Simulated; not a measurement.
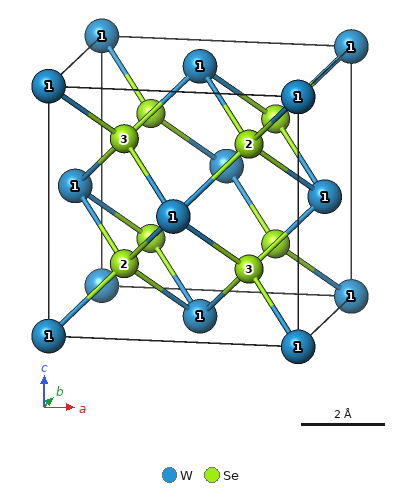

**Figure 1.** The structure as given in the input (ball-and-stick view of the cell 4 times as large as that of the calculation, set on its symmetry axes, seen slightly off an axis; atoms are numbered from 1 in the order of the input). Near neighbours in the crystal (not all of them lie inside the picture): W has 8 Se at 2.68 Å; Se has 4 W at 2.68 Å.

## WSe2: single-point calculation

WSe2 (Fm-3m, 3 atoms in the cell), set up with DFT, HSE06, plane waves, PAW.

The structure was built on a prototype by a generator. The geometry comes from this level: r2SCAN. Figures and captions count atoms from 1; the log counts them from 0 in places.

### Input
```yaml
crystal:
  lattice:
    - [0.0, 3.0924832564, 3.0924832564]
    - [3.0924832564, 0.0, 3.0924832564]
    - [3.0924832564, 3.0924832564, 0.0]
  atoms:
    - { symbol: W, position: [0.0, 0.0, 0.0] }
    - { symbol: Se, position: [0.25, 0.25, 0.25] }
    - { symbol: Se, position: [0.75, 0.75, 0.75] }
kpoints:
  mp_grid: { grid: [4, 4, 4] }
hamiltonian:
  xc: hse06
scf:
  occupations: { method: fermi_dirac, width: 0.02 }
  n_extra_bands: 5000
output:
  forces: true
  stress: true
  eigenvalues: true
```

Machine: 4 CPU threads, shared host.

Command:
```bash
dft run input.yaml --threads 4 --pin off --max-ram 3686MiB --backend cpu --events-out ev --progress --plain --runs-dir out
```

### What the program printed
```
Error: inconsistent input (scf.n_extra_bands, basis.ecutwfc, kpoints): n_bands = 5023 exceeds the smallest per-k basis n_pw = 1139 (k-point 0, counted from 0 among those solved) — raise basis.ecutwfc or lower scf.n_extra_bands
```

### Outcome

- outcome: refused by the program
- space group (tolerance 0.01 Å): Fm-3m (225)

### Diagnosis

Some settings of this run were drawn to be unusual or wrong. The program refused the input: “inconsistent input (scf.n_extra_bands, basis.ecutwfc, kpoints): n_bands = 5023 exceeds the smallest per-k basis n_pw = 1139 (k-point 0, counted from 0 among those solved) — raise basis.ecutwfc or lower scf.n_extra_bands”

Timing: the run behind this (3 atoms in its input) lasted 1.2 s of wall time on 4 threads (processor not recorded). The program was a development build.
